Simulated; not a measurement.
# C24H14 (dbae): levels of theory

The task, for C24H14 (dbae): compare levels of theory; the runs are relaxing the atoms and single point.

Computed with an electronic-structure code (DFT custom functional, Gaussian basis def2-SVP, and further levels as typed in the inputs, unless a step's input says otherwise).

2 further runs of the same task are left out: 2 that didn't finish.

## 1. The system as given

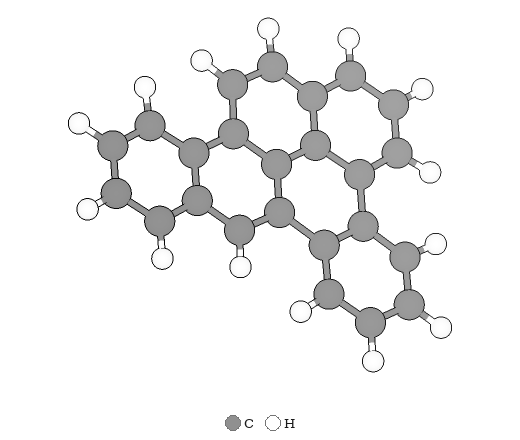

The starting structure, seen from a chosen angle (carbon grey, hydrogen white).

Coordinates:

```xyz
38

C     4.9326   -1.3815    0.8282
C     5.0649   -0.0170    0.7444
C     3.9700    0.8060    0.5634
C     2.6429    0.2888    0.4607
C     2.5182   -1.0796    0.5370
C     3.6310   -1.9271    0.7064
C     1.2505   -1.6869    0.4236
C     0.0630   -0.9087    0.2520
C    -1.2885   -1.5801    0.1516
C    -1.4533   -2.9830    0.2239
C    -2.6989   -3.5578    0.1160
C    -3.8345   -2.8000   -0.0779
C    -3.7004   -1.4173   -0.1262
C    -2.4339   -0.7839   -0.0355
C    -2.2869    0.6942   -0.1371
C    -3.3948    1.5622   -0.3165
C    -3.2641    2.9498   -0.3891
C    -1.9711    3.5238   -0.2865
C    -0.8436    2.6866   -0.1049
C     0.3756    3.2831   -0.0342
C     1.5395    2.5198    0.1664
C     1.4859    1.0946    0.2636
C     0.1809    0.4753    0.1659
C    -0.9670    1.2760   -0.0177
H     5.7701   -2.0203    0.9750
H     6.0831    0.4269    0.8308
H     4.1510    1.8933    0.4955
H     3.5231   -2.9960    0.7781
H     1.1918   -2.7461    0.5071
H    -0.6202   -3.6754    0.3589
H    -2.8049   -4.6633    0.1859
H    -4.8074   -3.2544   -0.1325
H    -4.5989   -0.8497   -0.2837
H    -4.3784    1.1959   -0.4158
H    -4.1130    3.5924   -0.5300
H    -1.8770    4.5884   -0.3710
H     0.5157    4.3721   -0.0847
H     2.4718    3.0330    0.2437
```

## 2. Relaxing the atoms: C24H14 (dbae), charge +3

input.yaml

```yaml
crystal:
  periodic: [false, false, false]
  atoms:
    - { symbol: C, position_ang: [4.93262628, -1.3814549, 0.82817497] }
    - { symbol: C, position_ang: [5.06492507, -0.01704388, 0.74439241] }
    - { symbol: C, position_ang: [3.97004259, 0.80603999, 0.56340182] }
    - { symbol: C, position_ang: [2.64293782, 0.28882135, 0.46066622] }
    - { symbol: C, position_ang: [2.51821318, -1.07955427, 0.53695034] }
    - { symbol: C, position_ang: [3.63102323, -1.9271436, 0.70644523] }
    - { symbol: C, position_ang: [1.25050367, -1.68694068, 0.42362953] }
    - { symbol: C, position_ang: [0.0630235, -0.90872852, 0.25198716] }
    - { symbol: C, position_ang: [-1.28849785, -1.58009993, 0.15155245] }
    - { symbol: C, position_ang: [-1.45333513, -2.98297836, 0.22393969] }
    - { symbol: C, position_ang: [-2.69893944, -3.55775889, 0.11604877] }
    - { symbol: C, position_ang: [-3.83452417, -2.79999766, -0.07790083] }
    - { symbol: C, position_ang: [-3.70038792, -1.41727876, -0.12624022] }
    - { symbol: C, position_ang: [-2.43389914, -0.78392285, -0.03550325] }
    - { symbol: C, position_ang: [-2.28689271, 0.69416859, -0.1371165] }
    - { symbol: C, position_ang: [-3.39482594, 1.56220118, -0.31650286] }
    - { symbol: C, position_ang: [-3.26413258, 2.94976238, -0.38906817] }
    - { symbol: C, position_ang: [-1.97113202, 3.52379187, -0.28645609] }
    - { symbol: C, position_ang: [-0.84363457, 2.68656699, -0.10494167] }
    - { symbol: C, position_ang: [0.3756011, 3.28314115, -0.03424472] }
    - { symbol: C, position_ang: [1.53949148, 2.51980738, 0.16636585] }
    - { symbol: C, position_ang: [1.48585645, 1.09455272, 0.26364617] }
    - { symbol: C, position_ang: [0.18093946, 0.47530805, 0.16589947] }
    - { symbol: C, position_ang: [-0.96698022, 1.27598069, -0.01768662] }
    - { symbol: H, position_ang: [5.77007493, -2.02032373, 0.97496788] }
    - { symbol: H, position_ang: [6.08307216, 0.42693163, 0.83076087] }
    - { symbol: H, position_ang: [4.15102236, 1.89327663, 0.49550331] }
    - { symbol: H, position_ang: [3.52308563, -2.99603923, 0.77806088] }
    - { symbol: H, position_ang: [1.19182063, -2.74608118, 0.50706896] }
    - { symbol: H, position_ang: [-0.62020657, -3.67537738, 0.35892159] }
    - { symbol: H, position_ang: [-2.80494079, -4.66332417, 0.18588004] }
    - { symbol: H, position_ang: [-4.80738705, -3.25439708, -0.13245454] }
    - { symbol: H, position_ang: [-4.59891928, -0.84968437, -0.28370206] }
    - { symbol: H, position_ang: [-4.37841851, 1.19589286, -0.41577537] }
    - { symbol: H, position_ang: [-4.11298741, 3.59244486, -0.53003529] }
    - { symbol: H, position_ang: [-1.87703014, 4.58842418, -0.37099527] }
    - { symbol: H, position_ang: [0.51565062, 4.3721306, -0.08469648] }
    - { symbol: H, position_ang: [2.47184928, 3.03301802, 0.24366658] }
magnetization:
  spin_polarized: true
  initial_magnetization: 1
total_charge: 3
basis:
  gaussian: { orbitals: def2-SVP }
hamiltonian:
  xc: { name: B3LYP }
relax:
  f_tol: 0.015
  max_steps: 80
output:
  orbitals: {}
```

The run is started by

```sh
> dft run input.yaml --threads 8 --pin off --max-ram 20480MiB --backend cpu --events-out ev --progress --plain --runs-dir out
```

Standard output:

```text
Warning: RAYON_NUM_THREADS=8 ignored (pool sized by the plan → 8); use --threads N
The last accepted step is kept in <dir> (removed where the run ends without a failure and the disk answers)
Engine: dft, aarch64-unknown-linux-gnu
Functional definition: B3LYP
  parameter a0 = 0.2
  parameter ax = 0.72
  parameter ac = 0.81
  exchange = (1 - a0 - ax)*slater_x + ax*b88_x + a0*exact_x
  correlation = (1 - ac)*vwn_rpa_c + ac*lyp_c
4800 factors; integrals over basis functions are off by at most 4.3e-4 eV
mean field evaluation 1: about -25037.2876 eV, gradient 7.0e1 eV
mean field evaluation 2: about -25001.7359 eV, gradient 1.0e2 eV
mean field evaluation 4: about -25062.5420 eV, gradient 2.4e1 eV
mean field evaluation 8: about -25066.9401 eV, gradient 3.5e0 eV
mean field evaluation 16: about -25067.1966 eV, gradient 7.1e-2 eV
mean field evaluation 32: about -25067.1972 eV, gradient 1.4e-2 eV
mean field evaluation 64: about -25066.7782 eV, gradient 4.9e0 eV
mean field evaluation 96: about -25067.1741 eV, gradient 8.4e-1 eV
mean field -25067.19746074 eV, -921.2025155254 hartree, gradient 4.3e-7 eV, S^2 0.830375; 10 other end points of the search recorded, 0 dependent functions left out
the calculation of the forces begins
reference -25067.19791514 eV, -921.2025322245 hartree; 78, 77 occupied and 328, 329 virtual orbitals, 4800 factors
relax step   1: F+E_penalty+E_count = -25067.19746074 eV  Δ(F+E_penalty+E_count) = +0.000e0 eV  max|allowed force component| = 3.051e0 eV/Å  Δτ_max = 0.0000 Å  (425 SCF iters, accepted)
these checks for a lower state are left out or cut short: starts, cluster_reference, orbital_swaps, neighbouring_geometries, increment
4800 factors; integrals over basis functions are off by at most 6.3e-4 eV
mean field evaluation 128: about -25067.8399 eV, gradient 8.9e-6 eV
mean field -25067.83991574 eV, -921.2261253113 hartree, gradient 5.2e-7 eV, S^2 0.777783; 0 other end points of the search recorded, 0 dependent functions left out
the calculation of the forces begins
reference -25067.84036942 eV, -921.2261419836 hartree; 78, 77 occupied and 328, 329 virtual orbitals, 4800 factors
relax step   2: F+E_penalty+E_count = -25067.83991574 eV  Δ(F+E_penalty+E_count) = -6.425e-1 eV  max|allowed force component| = 1.421e0 eV/Å  Δτ_max = 0.0693 Å  (124 SCF iters, accepted)
these checks for a lower state are left out or cut short: starts, cluster_reference, orbital_swaps, neighbouring_geometries, increment
4800 factors; integrals over basis functions are off by at most 7.2e-4 eV
mean field -25067.89545521 eV, -921.2281663493 hartree, gradient 1.6e-5 eV, S^2 0.772090; 0 other end points of the search recorded, 0 dependent functions left out
the calculation of the forces begins
reference -25067.89590914 eV, -921.2281830308 hartree; 78, 77 occupied and 328, 329 virtual orbitals, 4800 factors
relax step   3: F+E_penalty+E_count = -25067.89545521 eV  Δ(F+E_penalty+E_count) = -5.554e-2 eV  max|allowed force component| = 1.180e0 eV/Å  Δτ_max = 0.0736 Å  (61 SCF iters, accepted)
these checks for a lower state are left out or cut short: starts, cluster_reference, orbital_swaps, neighbouring_geometries, increment
4800 factors; integrals over basis functions are off by at most 6.9e-4 eV
mean field -25067.98453145 eV, -921.2314398407 hartree, gradient 1.3e-5 eV, S^2 0.774321; 0 other end points of the search recorded, 0 dependent functions left out
the calculation of the forces begins
reference -25067.98498521 eV, -921.2314565161 hartree; 78, 77 occupied and 328, 329 virtual orbitals, 4800 factors
relax step   4: F+E_penalty+E_count = -25067.98453145 eV  Δ(F+E_penalty+E_count) = -8.908e-2 eV  max|allowed force component| = 1.245e-1 eV/Å  Δτ_max = 0.0493 Å  (64 SCF iters, accepted)
these checks for a lower state are left out or cut short: starts, cluster_reference, orbital_swaps, neighbouring_geometries, increment
4800 factors; integrals over basis functions are off by at most 6.7e-4 eV
mean field evaluation 160: about -25067.9867 eV, gradient 2.3e-5 eV
mean field -25067.98671527 eV, -921.2315200946 hartree, gradient 1.0e-5 eV, S^2 0.774105; 0 other end points of the search recorded, 0 dependent functions left out
the calculation of the forces begins
reference -25067.98716903 eV, -921.2315367699 hartree; 78, 77 occupied and 328, 329 virtual orbitals, 4800 factors
relax step   5: F+E_penalty+E_count = -25067.98671527 eV  Δ(F+E_penalty+E_count) = -2.184e-3 eV  max|allowed force component| = 1.103e-1 eV/Å  Δτ_max = 0.0122 Å  (62 SCF iters, accepted)
these checks for a lower state are left out or cut short: starts, cluster_reference, orbital_swaps, neighbouring_geometries, increment
4800 factors; integrals over basis functions are off by at most 6.7e-4 eV
mean field -25067.98773706 eV, -921.2315576447 hartree, gradient 2.1e-5 eV, S^2 0.774104; 0 other end points of the search recorded, 0 dependent functions left out
the calculation of the forces begins
reference -25067.98819081 eV, -921.2315743195 hartree; 78, 77 occupied and 328, 329 virtual orbitals, 4800 factors
relax step   6: F+E_penalty+E_count = -25067.98773706 eV  Δ(F+E_penalty+E_count) = -1.022e-3 eV  max|allowed force component| = 1.901e-2 eV/Å  Δτ_max = 0.0050 Å  (51 SCF iters, accepted)
these checks for a lower state are left out or cut short: starts, cluster_reference, orbital_swaps, neighbouring_geometries, increment
4800 factors; integrals over basis functions are off by at most 6.7e-4 eV
mean field -25067.98775793 eV, -921.2315584114 hartree, gradient 2.3e-5 eV, S^2 0.774124; 0 other end points of the search recorded, 0 dependent functions left out
the calculation of the forces begins
reference -25067.98821166 eV, -921.2315750857 hartree; 78, 77 occupied and 328, 329 virtual orbitals, 4800 factors
relax step   7: F+E_penalty+E_count = -25067.98775793 eV  Δ(F+E_penalty+E_count) = -2.086e-5 eV  max|allowed force component| = 1.791e-2 eV/Å  Δτ_max = 0.0031 Å  (51 SCF iters, accepted)
these checks for a lower state are left out or cut short: starts, cluster_reference, orbital_swaps, neighbouring_geometries, increment
4800 factors; integrals over basis functions are off by at most 6.7e-4 eV
mean field -25067.98779437 eV, -921.2315597506 hartree, gradient 1.9e-5 eV, S^2 0.774116; 0 other end points of the search recorded, 0 dependent functions left out
the calculation of the forces begins
reference -25067.98824809 eV, -921.2315764246 hartree; 78, 77 occupied and 328, 329 virtual orbitals, 4800 factors
relax step   8: F+E_penalty+E_count = -25067.98779437 eV  Δ(F+E_penalty+E_count) = -3.644e-5 eV  max|allowed force component| = 4.297e-3 eV/Å  Δτ_max = 0.0015 Å  (49 SCF iters, accepted)
4800 factors; integrals over basis functions are off by at most 6.7e-4 eV
mean field evaluation 192: about -25067.0012 eV, gradient 1.2e1 eV
mean field evaluation 224: about -25067.9878 eV, gradient 5.1e-5 eV
mean field -25067.98779437 eV, -921.2315597506 hartree, gradient 1.9e-5 eV, S^2 0.774116; 9 other end points of the search recorded, 0 dependent functions left out
the calculation of the forces begins
reference -25067.98824809 eV, -921.2315764246 hartree; 78, 77 occupied and 328, 329 virtual orbitals, 4800 factors
Total energy: -25067.98824809 eV, -921.2315764246 hartree
Atom 0 at     4.934207    -1.443661     0.830928 Å, force     0.000583     0.000319    -0.000940 eV/Å
Atom 1 at     5.080036    -0.049407     0.748135 Å, force    -0.001653     0.001277     0.001307 eV/Å
Atom 2 at     3.961158     0.816296     0.560917 Å, force    -0.000712     0.000175    -0.000888 eV/Å
Atom 3 at     2.673678     0.307781     0.452238 Å, force    -0.000437    -0.000747     0.000437 eV/Å
Atom 4 at     2.512609    -1.129914     0.536046 Å, force     0.001083     0.000078     0.000065 eV/Å
Atom 5 at     3.662735    -1.984491     0.726125 Å, force    -0.000682    -0.001923     0.000591 eV/Å
Atom 6 at     1.253604    -1.696944     0.434732 Å, force    -0.000002     0.001151     0.000041 eV/Å
Atom 7 at     0.049371    -0.918404     0.244297 Å, force    -0.000100    -0.001639    -0.000099 eV/Å
Atom 8 at    -1.240368    -1.540905     0.143532 Å, force     0.001490     0.000486     0.000206 eV/Å
Atom 9 at    -1.413039    -2.957890     0.224682 Å, force    -0.002959    -0.002649     0.000083 eV/Å
Atom 10 at    -2.679278    -3.568766     0.125721 Å, force    -0.000571    -0.000942    -0.000124 eV/Å
Atom 11 at    -3.816942    -2.783245    -0.058143 Å, force    -0.000597    -0.000319     0.000342 eV/Å
Atom 12 at    -3.689644    -1.384966    -0.142918 Å, force     0.001863     0.001730    -0.000615 eV/Å
Atom 13 at    -2.418359    -0.727047    -0.046425 Å, force    -0.001466    -0.000432     0.000364 eV/Å
Atom 14 at    -2.295406     0.694151    -0.132685 Å, force    -0.000824     0.001404     0.000093 eV/Å
Atom 15 at    -3.438508     1.559868    -0.321698 Å, force    -0.000580     0.000129    -0.000410 eV/Å
Atom 16 at    -3.309742     2.931315    -0.403509 Å, force    -0.000135     0.000479    -0.000158 eV/Å
Atom 17 at    -2.029889     3.520148    -0.301180 Å, force     0.000711    -0.000434    -0.000065 eV/Å
Atom 18 at    -0.872803     2.720487    -0.115359 Å, force    -0.001971     0.000056    -0.000839 eV/Å
Atom 19 at     0.405526     3.314541    -0.013838 Å, force     0.004297     0.000498     0.001200 eV/Å
Atom 20 at     1.553510     2.532457     0.169716 Å, force     0.000138     0.000214    -0.000402 eV/Å
Atom 21 at     1.475133     1.137885     0.259026 Å, force     0.000034    -0.000901     0.000443 eV/Å
Atom 22 at     0.173795     0.504919     0.157625 Å, force    -0.000123     0.001776     0.000885 eV/Å
Atom 23 at    -0.991179     1.299224    -0.028891 Å, force     0.000807    -0.000960    -0.000110 eV/Å
Atom 24 at     5.807752    -2.084744     0.974901 Å, force    -0.000764    -0.000072    -0.000245 eV/Å
Atom 25 at     6.077158     0.396339     0.828742 Å, force     0.000657    -0.000245    -0.000358 eV/Å
Atom 26 at     4.163247     1.886909     0.507690 Å, force     0.000766     0.000419     0.000047 eV/Å
Atom 27 at     3.516674    -3.067109     0.786616 Å, force     0.000290     0.000398    -0.000204 eV/Å
Atom 28 at     1.186134    -2.783238     0.504195 Å, force     0.000272     0.000002    -0.000171 eV/Å
Atom 29 at    -0.556779    -3.617368     0.367839 Å, force     0.001290     0.001317    -0.000101 eV/Å
Atom 30 at    -2.759910    -4.657578     0.194121 Å, force     0.000505    -0.000011    -0.000276 eV/Å
Atom 31 at    -4.806283    -3.243416    -0.136879 Å, force     0.000406     0.000125     0.000036 eV/Å
Atom 32 at    -4.601280    -0.804341    -0.286819 Å, force    -0.000501    -0.000521     0.000246 eV/Å
Atom 33 at    -4.439563     1.136359    -0.404231 Å, force     0.001032    -0.000613     0.000083 eV/Å
Atom 34 at    -4.191439     3.561583    -0.546742 Å, force     0.000247    -0.000111     0.000324 eV/Å
Atom 35 at    -1.928183     4.608783    -0.366045 Å, force    -0.000329     0.000366    -0.000202 eV/Å
Atom 36 at     0.504427     4.402517    -0.078965 Å, force    -0.001477    -0.000133    -0.000624 eV/Å
Atom 37 at     2.512528     3.046004     0.241115 Å, force    -0.000589     0.000251     0.000039 eV/Å
Dipole moment:    -0.047094    -0.257830     0.013506 e Å
```

Run time: 12 min. Hardware: 8 threads of Arm Neoverse V1, shared host; peak memory 5.2 GiB.

The steps of the relaxation:

| step | energy from step 1 (eV) | largest force component (eV/Å) |
| --- | --- | --- |
| 1 | 0.0000 | 3.0513 |
| 2 | -0.6425 | 1.4208 |
| 3 | -0.6980 | 1.1799 |
| 4 | -0.7871 | 0.1245 |
| 5 | -0.7893 | 0.1103 |
| 6 | -0.7903 | 0.0190 |
| 7 | -0.7903 | 0.0179 |
| 8 | -0.7903 | 0.0043 |

Step 1 is the start.

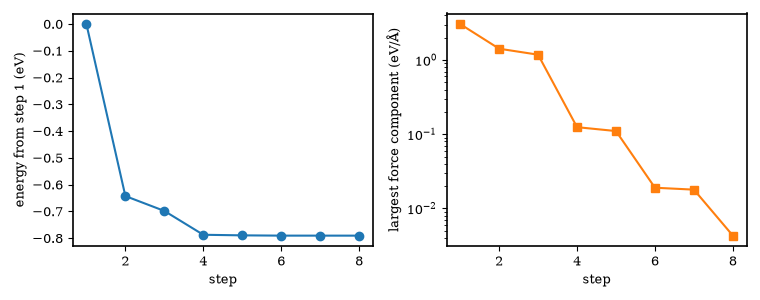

Energy and largest force along the relaxation.

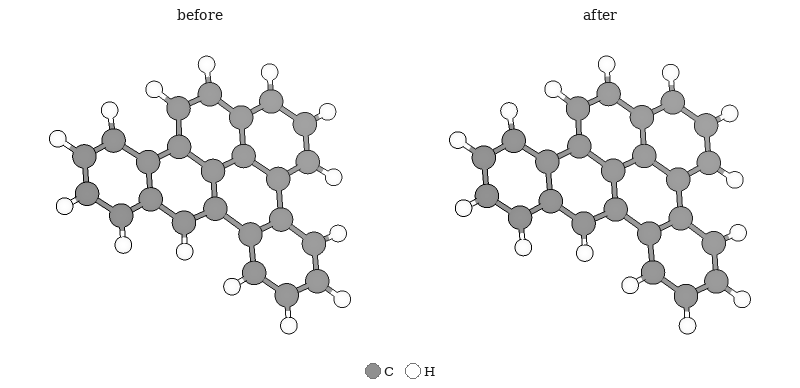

The structure before (left) and after (right) the relaxation, drawn at the same scale.

Before: Bond lengths (14 of 43 bonds, heavy atoms first): C1–C2 1.373 Å, C2–C3 1.382 Å, C3–C4 1.428 Å, C4–C5 1.376 Å, C1–C6 1.417 Å, C5–C6 1.409 Å, C5–C7 1.410 Å, C7–C8 1.430 Å, C8–C9 1.512 Å, C9–C10 1.414 Å, C10–C11 1.376 Å, C11–C12 1.379 Å, C12–C13 1.390 Å, C9–C14 1.407 Å. Angles (14 of 72 angles, heavy atoms first): C1–C2–C3 121.6°, C2–C1–C6 117.8°, C2–C3–C4 122.0°, C3–C4–C5 116.1°, C3–C4–C22 124.1°, C5–C4–C22 119.8°, C4–C5–C6 122.2°, C4–C5–C7 120.3°, C6–C5–C7 117.4°, C1–C6–C5 120.3°, C5–C7–C8 121.4°, C7–C8–C9 120.6°, C7–C8–C23 118.6°, C9–C8–C23 120.9°.

After: Bond lengths (14 of 43 bonds, heavy atoms first): C1–C2 1.404 Å, C2–C3 1.427 Å, C3–C4 1.389 Å, C4–C5 1.449 Å, C1–C6 1.386 Å, C5–C6 1.445 Å, C5–C7 1.385 Å, C7–C8 1.447 Å, C8–C9 1.436 Å, C9–C10 1.430 Å, C10–C11 1.409 Å, C11–C12 1.395 Å, C12–C13 1.407 Å, C9–C14 1.444 Å. Angles (14 of 72 angles, heavy atoms first): C1–C2–C3 121.9°, C2–C1–C6 118.6°, C2–C3–C4 121.0°, C3–C4–C5 117.5°, C3–C4–C22 124.0°, C5–C4–C22 118.5°, C4–C5–C6 120.4°, C4–C5–C7 120.2°, C6–C5–C7 119.4°, C1–C6–C5 120.6°, C5–C7–C8 123.1°, C7–C8–C9 121.6°, C7–C8–C23 118.1°, C9–C8–C23 120.3°.

(Part 1 of 2 ends here.)
